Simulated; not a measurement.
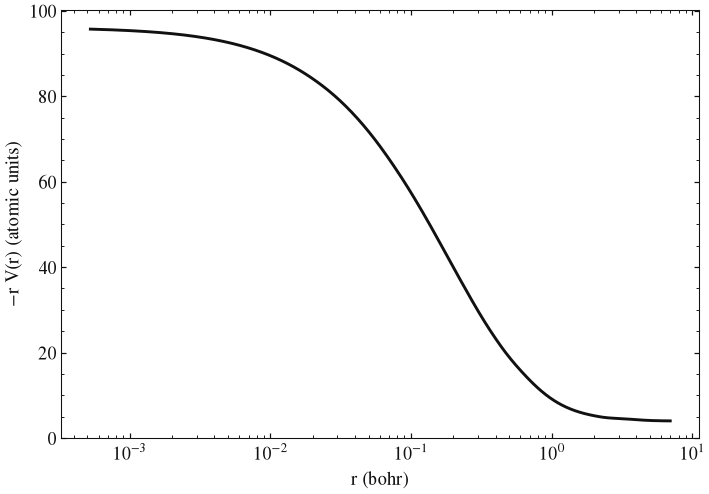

System: the curium ion Cm⁴⁺, configuration [Rn] 5f6 (high spin). The calculation used the in-house radial solver at this level: scalar-relativistic Kohn-Sham, PBE, spin-polarised, spherical densities, finite nucleus.

```
Z 96
configuration [Rn] 5f6 7s0 6d0 7p0 6f0
relativity scalar-relativistic
functional pbe,pbe
spin polarised
nucleus finite rms 5.8153 fm
c 137.035999084
```

Launched within a batch that task.json describes:
```bash
python run_ks.py task.json out
```

The plot shows the screened charge −r V(r) of the Kohn-Sham potential of spin up.

Question: What does the plot show?

Answer: Close to the nucleus it reaches 95.7, near the nuclear charge 96; inside the finite nucleus, left of the plot, it would fall to zero. It falls through 50, midway between the nuclear and the ionic charge, at r = 0.14 bohr, and stands at 4.01 at the end of the plot (r = 7.0 bohr); the net charge is +4. The exact potential would level off one unit above the net charge.

Run time: the run behind this needed 0.38 s (wall time) on one thread (processor not recorded).
